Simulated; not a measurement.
## Electronic structure of AlBH6 in real space

Input

```
crystal:
  lattice:
    - [3.40356954, 0.0, 0.0]
    - [0.0, 3.40356954, 0.0]
    - [0.0, 0.0, 6.79461237]
  atoms:
    - { symbol: Al, position: [0.0, 0.0, 0.0] }
    - { symbol: B, position: [0.0, 0.0, 0.5] }
    - { symbol: H, position: [0.5, 0.5, 0.0] }
    - { symbol: H, position: [0.5, 0.5, 0.5] }
    - { symbol: H, position: [0.5, 0.0, 0.25699113] }
    - { symbol: H, position: [0.5, 0.0, 0.74300887] }
    - { symbol: H, position: [0.0, 0.5, 0.25699113] }
    - { symbol: H, position: [0.0, 0.5, 0.74300887] }
kpoints:
  mp_grid: { grid: [6, 6, 4] }
hamiltonian:
  xc: pbesol
scf:
  occupations: { method: fermi_dirac, width: 0.03 }
relax:
  f_tol: 0.01
  cell: {}
  max_steps: 120
output:
  write_density: true
  write_potential: true
  elf: true
  volumetric_format: npy
```

Run with:

```sh
dft run input.yaml --threads 4 --pin off --max-ram 4608MiB --backend cpu --events-out ev --progress --plain --runs-dir out
```

Below, planes, directions and counts refer to the conventional cell (a = 2.89 Å, b = 2.89 Å, c = 4.64 Å, α = 90.00°, β = 90.00°, γ = 90.00°).

The fields are those of the run's last geometry, not of the input's.

Space group P4/mmm; a cell that goes back to a database of computed crystals (as listed there, or changed since), not necessarily the ambient phase; started from the AlSiNi6-123 prototype, which need not be the ambient phase.

Theory: DFT, PBEsol, plane waves, PAW.

In a PAW calculation such maps are meaningful between the atoms, not at the nuclei.

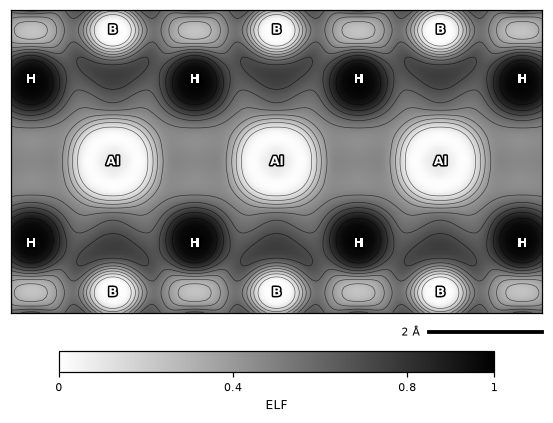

Figure 1. Electron localisation function on the (100) plane of the conventional cell.

### What does the map show?

- The plane passes through Al, B and H nuclei.
- Al–H (2.05 Å): the ELF climbs to about 1 towards the hydrogen.
- Al–B (2.32 Å): the ELF peaks at about 0.75 in the valence shell of B, 0.8 Å from its nucleus, and is about 0.65 at the midpoint.

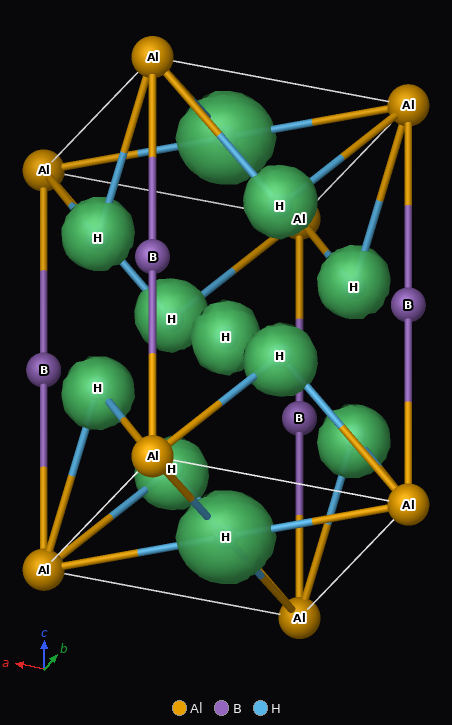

Figure 2. Isosurface of the ELF at 0.9 (green), seen at an oblique angle. Only the valence region is drawn (cores and ρ < 0.01 e/Å³ removed). Sticks mark near contacts.

### Describe the localisation domains.

At this value the surface marks out six regions around hydrogen nuclei, counted in one cell of 8 atoms. Any copies at cell faces, edges or corners count once.

Time and hardware: the PBEsol relaxation behind this (8 atoms in its input) took 8.5 s (wall time) on 4 threads of Arm Neoverse V1, with a peak memory of 0.36 GiB. The host was shared, so the time is rough. The program was a development build.
